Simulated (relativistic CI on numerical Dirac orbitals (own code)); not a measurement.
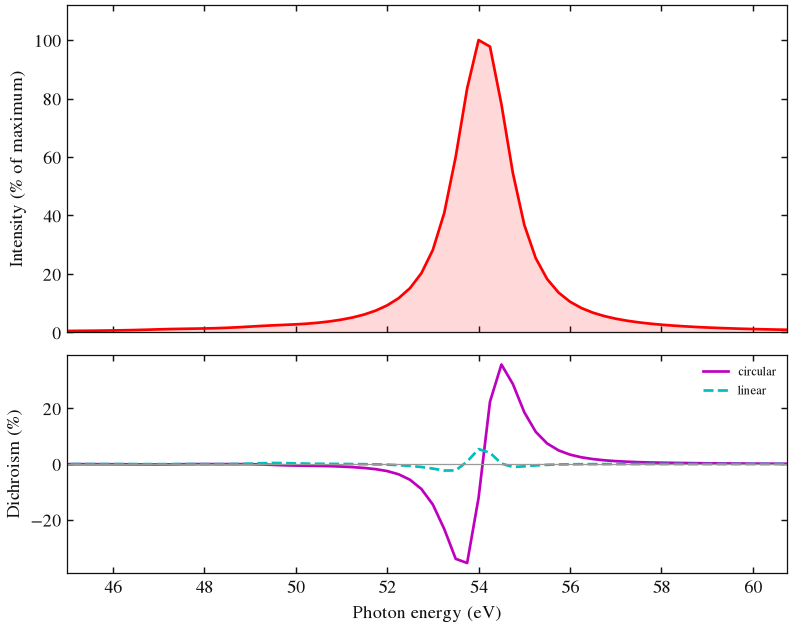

Computed core-level spectrum (absorption) of an ion of charge +2 in a field of Td symmetry with 10Dq = −5,650 cm⁻¹. Multiplet model: relativistic Dirac–Coulomb–Breit theory, one configuration a step, Slater integrals scaled by 1, 10 K, Voigt broadening (Lorentzian 1.2 eV, Gaussian 0.3 eV full widths), computed with a radial Dirac CI code. Dichroism is for the ground state at zero temperature, magnetised by an exchange field of 10 meV on Sz (linear: z less the mean of x and y).

> Identify the element and the shell or line.

M₂,₃ X-ray absorption of Mn²⁺, initial configuration [Ar] 3d⁵. The main maxima lie at 54.1 eV (100), heights in % of the largest; the centroid is at 54.0 eV. The ground state has S = 2.50. The circular dichroism (Δm = −1 less Δm = +1) is largest at 54.5 eV, 36 % of the isotropic maximum. The magnetised ground state has ⟨Lz⟩ = 0.00 and ⟨Sz⟩ = −2.50.

Known limits: free-ion energies, so absolute edge positions are off by a few eV from solids; core and valence shell share one n, so the strongest features autoionise and are far broader and can lie several eV off in experiment.
